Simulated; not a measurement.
**YSb (model cell, started as CsCl type): following an unstable mode**

Wanted: the energy along a soft mode of YSb (model cell, started as CsCl type) and the structure at the end.

Calculated with an electronic-structure code; DFT PBE, scalar-relativistic, plane waves, PAW.

The structure was built from a prototype and need not be the compound's stable phase.

## (1) The starting structure

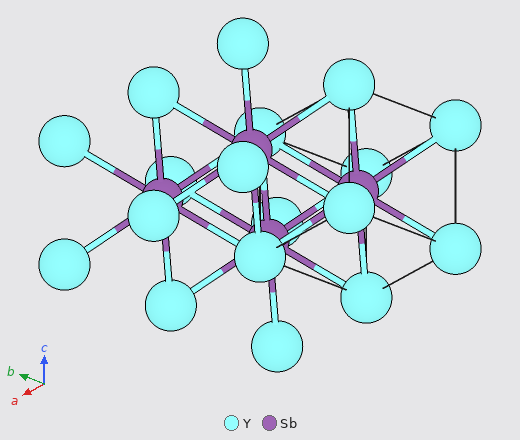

The starting structure, seen from a free direction (yttrium light teal, antimony purple). 2×2×1 cells are drawn. Some periodic images of atoms are drawn too.

As a file:

```cif
data_structure
_symmetry_space_group_name_H-M 'P 1'
_symmetry_Int_Tables_number 1
_cell_length_a 3.8018
_cell_length_b 3.8018
_cell_length_c 3.8018
_cell_angle_alpha 90.000
_cell_angle_beta 90.000
_cell_angle_gamma 90.000
_cell_volume 54.95
loop_
_atom_site_label
_atom_site_type_symbol
_atom_site_fract_x
_atom_site_fract_y
_atom_site_fract_z
_atom_site_occupancy
Y1 Y 0.00000 0.00000 0.00000 1
Sb2 Sb 0.50000 0.50000 0.50000 1
```

## (2) The dispersion

The cell comes from relaxations at this level that are not shown. Stability and thermal properties need the whole zone. Linear response on a 4×4×4 q mesh gives force constants as far as a supercell of that size would.

Contents of input.yaml:

```yaml
crystal:
  lattice:
    - [3.8018318259, 0.0, 0.0]
    - [0.0, 3.8018318259, 0.0]
    - [0.0, 0.0, 3.8018318259]
  atoms:
    - { symbol: "Y", position: [0.0, 0.0, 0.0] }
    - { symbol: Sb, position: [0.5, 0.5, 0.5] }
kpoints:
  mp_grid: { grid: [12, 12, 12] }
hamiltonian:
  xc: pbe
scf:
  occupations: { method: methfessel_paxton, width: 0.2 }
output:
  eigenvalues: true
phonons:
  method: dfpt
  qmesh: [4, 4, 4]
  temperatures: { t_max: 1000, t_step: 50 }
  qpath:
    path:
      - [[0.0, 0.0, 0.0], [0.0, 0.5, 0.0], [0.5, 0.5, 0.0], [0.0, 0.0, 0.0], [0.5, 0.5, 0.5], [0.0, 0.5, 0.0]]
      - [[0.5, 0.5, 0.5], [0.5, 0.5, 0.0]]
    npoints: 10
```

Started as:

```console
dft run input.yaml --threads 4 --pin off --max-ram 7168MiB --backend cpu --events-out ev --progress --plain --runs-dir out
```

Numbers of over 12 decimals in the logs are rounded to 6 here.

Log:

```text
Engine: dft, aarch64-unknown-linux-gnu
Pseudopotentials: kind: paw
Pseudopotential: Y, paw, valence charge 11, recommended cutoff 420 eV (normal), Y.paw
Pseudopotential: Sb, paw, valence charge 15, recommended cutoff 420 eV (normal), Sb.paw
Functional definition: PBE
  parameter kappa = 0.804
  parameter beta = 0.066725
  exchange = pbe_x(kappa = kappa, mu = beta*pi^2/3)
  correlation = pbe_c(beta = beta)
Crystal: 2 atoms, lattice volume = 54.951 Å³
Basis set: ecut = 420 eV, 1045 PW (Γ), exchange–correlation on 54×54×54 points (8 copies of the dense FFT grid, shifted against one another)
Bands: 17, of which v1, the nominal top of the filled ones, is band 13 counted from 1 (12 counted from 0)
Symmetry: 48 space group operations
k-points: 84 of 1728
Non-local potential: Y, projectors of the file, l = 0: 3, l = 1: 2, l = 2: 2, l = 3: 1
Non-local potential: Sb, projectors of the file, l = 0: 2, l = 1: 2, l = 2: 2, l = 3: 2
PAW form: soft (Blöchl's): semilocal exchange-correlation on the pseudo side does not see the compensation charge
PAW one-centre angular grid: Y, 590 points (default); XC on 64 Gauss nodes
PAW one-centre angular grid: Sb, 590 points (default); XC on 64 Gauss nodes
Initial density: superposition of atomic densities (neutral atoms: chi_scale 0, normalization atom), corrected by the library's trained network
Initial wavefunctions: pseudopotential atomic-orbital guess
Functional: x = pbe(κ = 0.804, μ = 0.219515), c = pbe(β = 0.066725)
SCF iter   1: F=—  HF=-10334.828415 eV  |F-HF|=—  |Δ(HF+E_count)|=         —  Δρ=5.73e-3  dr2=3.91e-2  ethr=1.77e-3  ⟨swp⟩=5.2  Hψ=6718  notcnv=0
preconditioner: auto → Kerker (q_TF=auto, 2.408 Å⁻¹)  [metal: Δε(μ)=0.016 eV  Ē_g=6.259 eV  σ=0.200 eV  W_gap=0.07  n_scr=18 (ndim 8)  ℏωp=14.2 eV  f_vac=0.000  D(μ)=1.54/eV (n_scr^D=6)]
SCF iter   2: F=—  HF=-10334.821481 eV  |F-HF|=—  |Δ(HF+E_count)|=   6.93e-3  S|Δr|=    0.00e0  Δρ=3.01e-3  dr2=9.62e-3  ethr=1.51e-4  ⟨swp⟩=1.0  Hψ=2103  notcnv=0
SCF iter   3: F=—  HF=-10334.819992 eV  |F-HF|=—  |Δ(HF+E_count)|=   1.49e-3  S|Δr|=    0.00e0  Δρ=6.84e-4  dr2=2.71e-4  ethr=3.70e-5  ⟨swp⟩=2.0  Hψ=1691  notcnv=0
SCF iter   4: F=—  HF=-10334.820002 eV  |F-HF|=—  |Δ(HF+E_count)|=   1.02e-5  S|Δr|=    0.00e0  Δρ=2.50e-4  dr2=2.71e-5  ethr=1.04e-6  ⟨swp⟩=2.9  Hψ=2307  notcnv=0
SCF iter   5: F=—  HF=-10334.820016 eV  |F-HF|=—  |Δ(HF+E_count)|=   1.40e-5  S|Δr|=    0.00e0  Δρ=5.36e-5  dr2=1.53e-6  ethr=1.04e-7  ⟨swp⟩=2.4  Hψ=2219  notcnv=0
SCF iter   6: F=—  HF=-10334.820017 eV  |F-HF|=—  |Δ(HF+E_count)|=   9.42e-7  S|Δr|=    0.00e0  Δρ=8.77e-6  dr2=2.98e-8  ethr=5.90e-9  ⟨swp⟩=2.2  Hψ=1895  notcnv=0
SCF iter   7: F=—  HF=-10334.820017 eV  |F-HF|=—  |Δ(HF+E_count)|=   2.74e-8  S|Δr|=    0.00e0  Δρ=2.09e-6  dr2=1.60e-9  ethr=1.15e-10  ⟨swp⟩=2.4  Hψ=2481  notcnv=0
SCF iter   8: F=—  HF=-10334.820017 eV  |F-HF|=—  |Δ(HF+E_count)|=  3.60e-10  S|Δr|=    0.00e0  Δρ=3.21e-7  dr2=4.09e-11  ethr=6.14e-12  ⟨swp⟩=2.0  Hψ=2446  notcnv=0
SCF iter   9: F=-10334.820017 eV  HF=-10334.820017 eV  |F-HF|=0.00e0  |Δ(HF+E_count)|=  2.00e-11  S|Δr|=    0.00e0  Δρ=3.94e-8  dr2=5.35e-13  ethr=1.00e-12  ⟨swp⟩=5.4  Hψ=5708  notcnv=0
SCF 1 converged in 9 iterations: F = -10334.820017 eV  dr2 = 5.35e-13
  greatest PAW one-centre occupation: 0.995 electrons in one spin orbital (limit 2), on the Sb atom at site 1 (counted from 0), in its partial waves of l = 2
Initial density: read from a saved state, or passed on in memory by an earlier SCF of this step, an earlier step, the calling program or the single point that the run made first
iter 1 solved again at ethr=2.05e-7 eV; its pass at ethr=3.10e-3 eV (dr2=5.33e-5 eV) is discarded
SCF iter   1: F=—  HF=-10334.820016 eV  |F-HF|=—  |Δ(HF+E_count)|=         —  Δρ=1.09e-6  dr2=2.71e-10  ethr=2.05e-7  ⟨swp⟩=3.2  Hψ=10673  notcnv=0
eigensolver tolerance schedule: the retry pair's looser diagonalisation over-reported the residual by 196290.92 of it (diagonalisation noise at an unbounded share of the residual, at the tolerance the schedule requests for it); recorded, not acted on — ethr = c·dr2/N_el stays at c = 1.0e-1
preconditioner: auto → Kerker (q_TF=auto, 2.408 Å⁻¹)  [metal: Δε(μ)=0.009 eV  Ē_g=6.164 eV  σ=0.200 eV  W_gap=0.04  n_scr=18 (ndim 8)  ℏωp=14.2 eV  f_vac=0.000  D(μ)=1.76/eV (n_scr^D=18)]
SCF iter   2: F=—  HF=-10334.820017 eV  |F-HF|=—  |Δ(HF+E_count)|=   9.68e-7  S|Δr|=    0.00e0  Δρ=6.25e-7  dr2=9.79e-11  ethr=1.04e-12  ⟨swp⟩=3.7  Hψ=3809  notcnv=0
SCF iter   3: F=—  HF=-10334.820017 eV  |F-HF|=—  |Δ(HF+E_count)|=  4.37e-11  S|Δr|=    0.00e0  Δρ=3.93e-7  dr2=3.75e-11  ethr=1.00e-12  ⟨swp⟩=1.0  Hψ=1428  notcnv=0
SCF iter   4: F=—  HF=-10334.820017 eV  |F-HF|=—  |Δ(HF+E_count)|=  1.82e-11  S|Δr|=    0.00e0  Δρ=2.11e-7  dr2=1.05e-11  ethr=1.00e-12  ⟨swp⟩=1.0  Hψ=1428  notcnv=0
SCF iter   5: F=-10334.820017 eV  HF=-10334.820017 eV  |F-HF|=5.46e-12  |Δ(HF+E_count)|=  1.82e-12  S|Δr|=    0.00e0  Δρ=1.17e-7  dr2=3.13e-12  ethr=1.00e-12  ⟨swp⟩=2.4  Hψ=3078  notcnv=0
SCF 2 converged in 5 iterations: F = -10334.820017 eV  dr2 = 3.13e-12
phonons: the bands overlap, so this run is a metal and interpolates without the dipole-dipole term. If the crystal is really an insulator or semiconductor, its LO-TO splitting is missing
NSCF: frozen V_eff on 84 k-points
NSCF: frozen V_eff on 196 k-points
DFPT response loops at q = (0, 0, 0) (fractional): preconditioner auto → Kerker (q_TF=auto, 2.408 Å⁻¹) (partly filled bands, converged f_vac=0.000); β = 1.00, the filter's whole step (`scf.mixing.beta` (0.50) is not read by the response loops under this deck's `scf.mixing.preconditioner`; to damp them name `kerker` or `kerker_dos`, under which they read `scf.mixing.beta`, and type it under 1.00, their step now; both keys bind the ground state too); Broyden in place of MSR1
NSCF: frozen V_eff on 1176 k-points
DFPT response loops at q = (0, 0, 0.25) (fractional): mixed as the last ones told, above
NSCF: frozen V_eff on 686 k-points
DFPT response loops at q = (0, 0, -0.5) (fractional): mixed as the last ones told, above
NSCF: frozen V_eff on 2016 k-points
DFPT response loops at q = (0, 0.25, 0.25) (fractional): mixed as the last ones told, above
NSCF: frozen V_eff on 1176 k-points
DFPT response loops at q = (0, 0.25, -0.5) (fractional): mixed as the last ones told, above
NSCF: frozen V_eff on 686 k-points
DFPT response loops at q = (0, -0.5, -0.5) (fractional): mixed as the last ones told, above
NSCF: frozen V_eff on 1872 k-points
DFPT response loops at q = (0.25, 0.25, 0.25) (fractional): mixed as the last ones told, above
NSCF: frozen V_eff on 2016 k-points
DFPT response loops at q = (0.25, 0.25, -0.5) (fractional): mixed as the last ones told, above
NSCF: frozen V_eff on 1176 k-points
DFPT response loops at q = (0.25, -0.5, -0.5) (fractional): mixed as the last ones told, above
NSCF: frozen V_eff on 392 k-points
DFPT response loops at q = (-0.5, -0.5, -0.5) (fractional): mixed as the last ones told, above
SCF converged after 9 iterations
Stability not checked: this state was not tested for a lower state beside it, because cold or Methfessel-Paxton smearing, or corrected tetrahedra, fill the levels in a way that the test cannot read (fill_not_monotonic; see scf.lower_state_search)
Free energy (F): -10334.820017 eV
Harris-Foulkes:  -10334.820017 eV  (|F-HF|=0.00e0)
Internal energy: -10334.821375 eV  (E = F + TS)
E sigma→0 (E₀):  -10334.820357 eV
Entropy (-TS):   0.001358 eV (0.679 meV/atom)
Fermi energy:    11.540290 eV
--- Per-component energies (eV) ---
  E_band       = -240.008474
  E_kinetic    = 513.336474
  E_local      = -2052.490123  (includes V_loc(G=0)·N_el)
  E_nonlocal   = 412.785008
  E_hartree    = 866.521026
  E_xc         = -312.756021
  E_vxc        = -296.750957  (∫ρ·V_xc dr)
  E_paw        = -7401.920171  (= ΣΔE_a)
  E_vpaw       = -549.930912  (= ΣTr[D̂ρ^β])
  E_aug_tail   = 0.000002  (compensation charges beyond the density's cutoff)
  E_ewald      = -2360.297569
  E_smearing   = 0.001358  (= −TS)
  E_closure    = 0.000000  (closes the sum)
  Σ components = -10334.820017   (vs F -10334.820017, Δ=0.00e0)
--- Band table (eV; the first three rows and the last of 84) ---
  k-point 0: bands = [... 9 lower, 0.9718, 10.8849, 10.8849, 11.8850, 11.8850, 11.8850, 14.5900, 14.5900]
  k-point 1: bands = [... 9 lower, 1.0404, 10.4089, 10.9236, 11.7874, 11.7874, 12.0149, 14.6020, 14.7286]
  k-point 2: bands = [... 9 lower, 1.2391, 9.4045, 11.0345, 11.5517, 11.5517, 12.4160, 14.6354, 15.0992]
  k-point 83: bands = [... 9 lower, 4.0945, 7.7583, 7.7583, 7.7583, 14.3159, 14.3159, 14.3159, 16.0506]
--- Phonons (Γ-DFPT): 2 representative perturbations + reference (Σ response iterations 6) ---
  ASR residual: 1.262e-5 → 0.000e0 eV/Å²; symmetrization residual: 2.291e-5 eV/Å²
  ASR residual per site (eV/Å²): 2.25e-6 1.26e-5
  Γ frequencies (cm⁻¹): 0.00 0.00 0.00 96.28 96.28 96.28
--- Phonons (arbitrary-q DFPT): 10 irreducible q on the 4×4×4 mesh ---
  q = [0.0000, 0.0000, 0.0000] (star 1, of the zone-centre solve; hermiticity 2.62e-5, symmetrization 5.22e-12): -0.00 -0.00 0.00 96.28 96.28 96.28
  q = [0.0000, 0.0000, 0.2500] (star 6, 4 solved perturbations in 1848 linear systems a pass and spin channel, the states on 588 of 1728 k-point pairs; hermiticity 2.91e-5, symmetrization 2.15e-12): -50.06 -50.06 79.77 80.21 80.21 113.45
  q = [0.0000, 0.0000, -0.5000] (star 3, 4 solved perturbations in 1078 linear systems a pass and spin channel, the states on 343 of 1728 k-point pairs; hermiticity 6.15e-14, symmetrization 6.49e-13): -72.88 -72.88 59.19 59.19 113.21 120.21
  q = [0.0000, 0.2500, 0.2500] (star 12, 4 solved perturbations in 3108 linear systems a pass and spin channel, the states on 1008 of 1728 k-point pairs; hermiticity 1.03e-5, symmetrization 4.91e-13): -51.04 56.64 76.34 79.07 92.32 127.84
  q = [0.0000, 0.2500, -0.5000] (star 12, 6 solved perturbations on 588 of 1728 k-point pairs; hermiticity 6.19e-6, symmetrization 1.95e-13): -43.92 53.73 69.68 71.07 118.28 135.95
  q = [0.0000, -0.5000, -0.5000] (star 3, 4 solved perturbations in 1078 linear systems a pass and spin channel, the states on 343 of 1728 k-point pairs; hermiticity 1.08e-5, symmetrization 1.68e-13): -80.13 -45.39 59.05 59.05 141.26 141.26
  q = [0.2500, 0.2500, 0.2500] (star 8, 2 solved perturbations on 936 of 1728 k-point pairs; hermiticity 7.78e-6, symmetrization 3.67e-13): 52.97 52.97 76.42 100.42 112.28 112.28
  q = [0.2500, 0.2500, -0.5000] (star 12, 4 solved perturbations in 3108 linear systems a pass and spin channel, the states on 1008 of 1728 k-point pairs; hermiticity 6.02e-6, symmetrization 4.70e-12): 59.85 67.77 73.49 85.01 119.26 135.73
  q = [0.2500, -0.5000, -0.5000] (star 6, 4 solved perturbations in 1848 linear systems a pass and spin channel, the states on 588 of 1728 k-point pairs; hermiticity 9.31e-6, symmetrization 4.59e-13): 73.07 77.65 77.65 85.33 132.66 132.66
  q = [-0.5000, -0.5000, -0.5000] (star 1, 2 solved perturbations on 196 of 1728 k-point pairs; hermiticity 2.12e-13, symmetrization 7.73e-12): 93.51 93.51 93.51 114.40 114.40 114.40
  sum rule: each row above includes the acoustic sum rule's correction from the zone centre's row sums; it moved no ω² by more than (0.17 cm⁻¹)²
  mesh force constants: q→R imaginary residual 3.19e-18; ASR residual 1.262e-5 → 0.000e0 eV/Å²; symmetrization residual 1.332e-15 eV/Å²
  interpolated dispersion: 62 rows × 6 modes
  density of states and harmonic sums: on the 16×16×16 q-mesh, interpolated from the force constants of a 4×4×4 supercell (no non-analytic term)
  largest difference from the sums on the solved wave vectors: F 8.26e-3 eV, S 1.62e-5 and C_V 4.98e-6 eV/K
  zero-point energy: 0.028259 eV/cell   skipped modes (ω ≤ 0): 148, of them read as no rigid motion or as one in doubt: 145 (8.540e-1 modes/cell left out, lowest -80.13 cm⁻¹)   left out of the sums: 1.42e-1 of the cell's modes: C_V's classical limit lies that fraction below 3 k_B per atom; for a crystal, a wire or a layer, F and S can be off by more, and a phonons.interpolated_qmesh denser along its periods is the remedy for the sampling
```

Run time: 7.2 min. Hardware: 4 threads of Arm Neoverse V1, shared host; peak memory 2.3 GiB.

Numbers from this step:

```
volume per atom                                         : 27.48 Å³
gap on the k-mesh                                       : 0 eV
sum-rule residual before enforcement                    : 1.26e-5 eV/Å²
lowest frequency on the path                            : -80.13 cm⁻¹
point group                                             : m-3m
highest frequency on the path or at a solved wavevector : 141.7 cm⁻¹
highest optical mode at the zone centre (no LO-TO term) : 96.28 cm⁻¹
lowest optical zone-centre mode                         : 96.28 cm⁻¹
lowest mode on the q mesh (acoustic modes at Γ apart)   : -80.13 cm⁻¹
```

Frequencies (cm⁻¹) solved at each irreducible wavevector; negative means imaginary. Frequencies by wavevector, by row:

| q in reciprocal lattice units | star | mode 1 | mode 2 | mode 3 | mode 4 | mode 5 | mode 6 |
| --- | --- | --- | --- | --- | --- | --- | --- |
| 0 0 0 | 1 | 0 | 0 | 0 | 96.3 | 96.3 | 96.3 |
| 0 0 0.25 | 6 | -50.1 | -50.1 | 79.8 | 80.2 | 80.2 | 113.5 |
| 0 0 -0.5 | 3 | -72.9 | -72.9 | 59.2 | 59.2 | 113.2 | 120.2 |
| 0 0.25 0.25 | 12 | -51 | 56.6 | 76.3 | 79.1 | 92.3 | 127.8 |
| 0 0.25 -0.5 | 12 | -43.9 | 53.7 | 69.7 | 71.1 | 118.3 | 135.9 |
| 0 -0.5 -0.5 | 3 | -80.1 | -45.4 | 59 | 59 | 141.3 | 141.3 |
| 0.25 0.25 0.25 | 8 | 53 | 53 | 76.4 | 100.4 | 112.3 | 112.3 |
| 0.25 0.25 -0.5 | 12 | 59.9 | 67.8 | 73.5 | 85 | 119.3 | 135.7 |
| 0.25 -0.5 -0.5 | 6 | 73.1 | 77.7 | 77.7 | 85.3 | 132.7 | 132.7 |
| -0.5 -0.5 -0.5 | 1 | 93.5 | 93.5 | 93.5 | 114.4 | 114.4 | 114.4 |

Interpolated from a 4×4×4 q mesh. Phonon branches along the path, in cm⁻¹:

```csv
point,branch 1,branch 2,branch 3,branch 4,branch 5,branch 6
Γ,0,0,0,96,96,96
X,-73,-73,59,59,113,120
M,-80,-45,59,59,141,141
Γ,0,0,0,96,96,96
R,94,94,94,114,114,114
X,-73,-73,59,59,113,120
jump to R,94,94,94,114,114,114
M,-80,-45,59,59,141,141
```

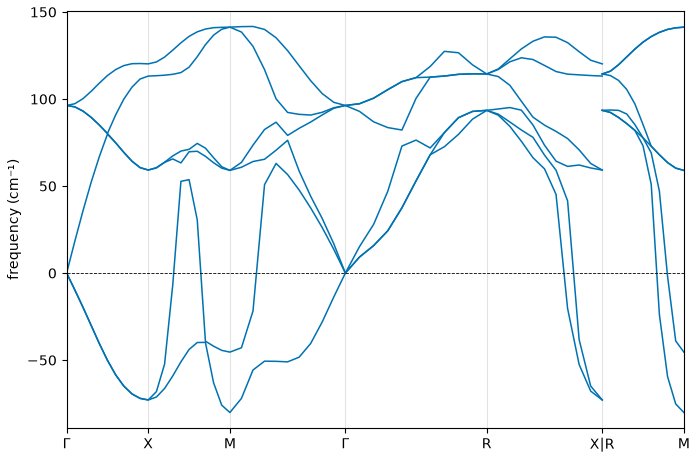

Phonon branches along the path.

Symmetry leaves 10 wavevectors to solve. The lowest mode among them, the acoustic zeros apart, lies at q = (0, -0.5, -0.5) and is imaginary, 80.1i cm⁻¹, so the energy falls along it.

## (3) The mode frozen in, largest atomic shift 0 Å

The mode followed lies at q = (0, 0, -0.5) with frequency 72.9i cm⁻¹ and is 2-fold degenerate, one of the unstable modes though not the softest. At small amplitude the distorted cell has space group no. 63 by a symmetry search on the positions. The undistorted cell that holds it gives the zero of energy on the same k mesh.

System of this step: YSb (model cell, started as CsCl type). It takes space group Pm-3m (No. 221, cubic). The conventional cell has a = 3.802 Å, b = 3.802 Å, c = 3.802 Å, α = 90.00°, β = 90.00°, γ = 90.00°. Nearest to Y lie 8 Sb at 3.29 Å. Nearest to Sb lie 8 Y at 3.29 Å. Farther neighbours are not listed.

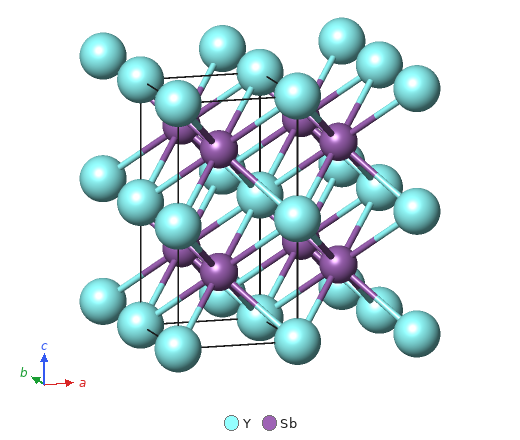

The cell of this step (yttrium teal, antimony purple). 2×2×1 cells are drawn. Some periodic images of atoms are drawn too.

Contents of input.yaml:

```yaml
crystal:
  lattice:
    - [3.8018318259, 0.0, 0.0]
    - [0.0, 3.8018318259, 0.0]
    - [0.0, 0.0, 7.6036636518]
  atoms:
    - { symbol: "Y", position: [0.0, 0.0, 0.0] }
    - { symbol: "Y", position: [0.0, 0.0, 0.5] }
    - { symbol: Sb, position: [0.5, 0.5, 0.25] }
    - { symbol: Sb, position: [0.5, 0.5, 0.75] }
kpoints:
  mp_grid: { grid: [12, 12, 6] }
hamiltonian:
  xc: pbe
scf:
  occupations: { method: methfessel_paxton, width: 0.2 }
output:
  forces: true
  stress: true
  eigenvalues: true
```

Log:

```text
[...]
Crystal: 4 atoms, lattice volume = 109.903 Å³
Basis set: ecut = 420 eV, 2153 PW (Γ), exchange–correlation on 54×54×108 points (8 copies of the dense FFT grid, shifted against one another)
Bands: 32, of which v1, the nominal top of the filled ones, is band 26 counted from 1 (25 counted from 0)
Symmetry: 32 space group operations
[...]
k-points: 112 of 864
[...]
k-point 0: bands = [... 22 lower, 10.8285, 10.8849, 10.8849, 11.6051, 11.8850, 11.8850, 11.8850, 14.5900, ... 2 higher]
  k-point 1: bands = [... 22 lower, 10.8833, 10.8833, 10.9236, 11.5433, 11.7874, 11.7874, 12.0148, 14.6020, ... 2 higher]
  k-point 2: bands = [... 22 lower, 11.0345, 11.0408, 11.0408, 11.3878, 11.5517, 11.5517, 12.4160, 13.9367, ... 2 higher]
  k-point 111: bands = [... 22 lower, 8.0596, 8.0596, 9.7937, 9.7937, 11.9029, 11.9029, 13.6545, 13.6545, ... 2 higher]
[key lines of the parts left out:]
SCF converged after 6 iterations
Free energy (F): -20669.640034 eV
Fermi energy:    11.540274 eV
P = ⅓ Tr σ = 0.0096 GPa (0.096 kbar)
```

Run time: 5.2 s. Hardware: 4 threads; peak memory 0.59 GiB.

Numbers from this step:

| Item | Value |
| --- | --- |
| pressure | 0.009638 GPa |
| energy from the undistorted cell | 0 meV/atom |

The run ends at a pressure of 0.01 GPa.

## (4) The mode frozen in, largest atomic shift 0.22 Å

The atoms are moved along the unstable eigenvector, the largest shift by 0.22 Å, with the cell fixed.

input.yaml, the sections that differ from step 3:

```yaml
crystal:
  lattice:
    - [3.8018318259, 0.0, 0.0]
    - [0.0, 3.8018318259, 0.0]
    - [0.0, 0.0, 7.6036636518]
  atoms:
    - { symbol: "Y", position: [0.0409180361, 0.0409180361, 0.0] }
    - { symbol: "Y", position: [-0.0409180361, -0.0409180361, 0.5] }
    - { symbol: Sb, position: [0.5, 0.5, 0.25] }
    - { symbol: Sb, position: [0.5, 0.5, 0.75] }
# kpoints, hamiltonian, scf, output: as in step 3
```

Log:

```text
[...]
Crystal: 4 atoms, lattice volume = 109.903 Å³
Basis set: ecut = 420 eV, 2153 PW (Γ), exchange–correlation on 54×54×108 points (8 copies of the dense FFT grid, shifted against one another)
Bands: 32, of which v1, the nominal top of the filled ones, is band 26 counted from 1 (25 counted from 0)
Symmetry: 8 space group operations
[...]
k-points: 172 of 864
[...]
k-point 0: bands = [... 22 lower, 10.9023, 10.9197, 10.9491, 11.0211, 11.7976, 11.8774, 12.5535, 14.2554, ... 2 higher]
  k-point 1: bands = [... 22 lower, 10.7976, 10.8515, 10.9860, 11.1161, 11.6912, 12.0790, 12.4286, 14.2818, ... 2 higher]
  k-point 2: bands = [... 22 lower, 10.7717, 10.9024, 10.9716, 11.4053, 11.4451, 12.1242, 12.5354, 13.9348, ... 2 higher]
  k-point 171: bands = [... 22 lower, 8.0624, 8.0624, 9.7259, 9.7259, 11.8999, 11.8999, 13.6683, 13.6683, ... 2 higher]
[key lines of the parts left out:]
SCF converged after 6 iterations
Free energy (F): -20669.676530 eV
Fermi energy:    11.522023 eV
P = ⅓ Tr σ = 0.4243 GPa (4.243 kbar)
```

Elapsed: 8.3 s, on 4 threads; peak memory 0.71 GiB; 32 s of CPU time.

Numbers from this step:

```
pressure                         : 0.4243 GPa
energy from the undistorted cell : -9.33 meV/atom
```

The energy, extrapolated to zero smearing, is -9.33 meV/atom against the undistorted cell.

The run ends at a pressure of 0.42 GPa, with forces up to 0.028 eV/Å.

[end of part 1 of 3]

[Logs are printed without paths, hosts, clocks, repeated set-up lines and the standing remarks that a program may print on its own settings, such as how far it seeks lower states.]

[Hosts, paths, dates, database ids (printed as entryN), source tags and the programs' standing remarks are cut or masked in the printed files.]
